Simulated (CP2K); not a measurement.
# The O K edge of acetaldehyde in the gas phase

Acetaldehyde (C₂H₄O) as a free molecule: its O 1s excitations, computed by linear-response time-dependent DFT in CP2K (PBE with 45 % exact exchange, aug-cc-pVTZ basis) at a relaxed geometry; the core level is corrected by the GW2X method. Each line is drawn as a Gaussian of 0.6 eV full width. The dashed line marks the ionisation threshold.

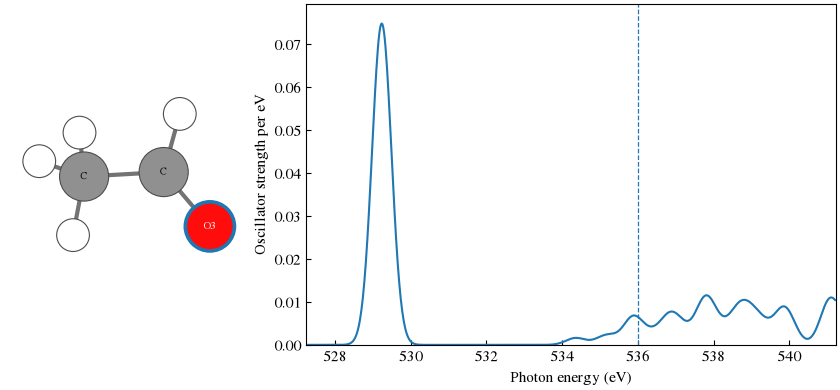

The first maximum lies at 529.2 eV, 6.8 eV below the threshold at 536.0 eV. Measured lines are widened by vibrations, which aren't included, and lines and thresholds may lie up to about 3 eV away. Lines above the threshold stand for a continuum and depend on the basis set.

Cost of the run (CP2K, core-level spectrum, PBEh(45%), all-electron, C2H4O, 7 atoms, basis aug-cc-pVTZ): 31 s of wall time on 2 threads of Arm Neoverse V1, shared host.
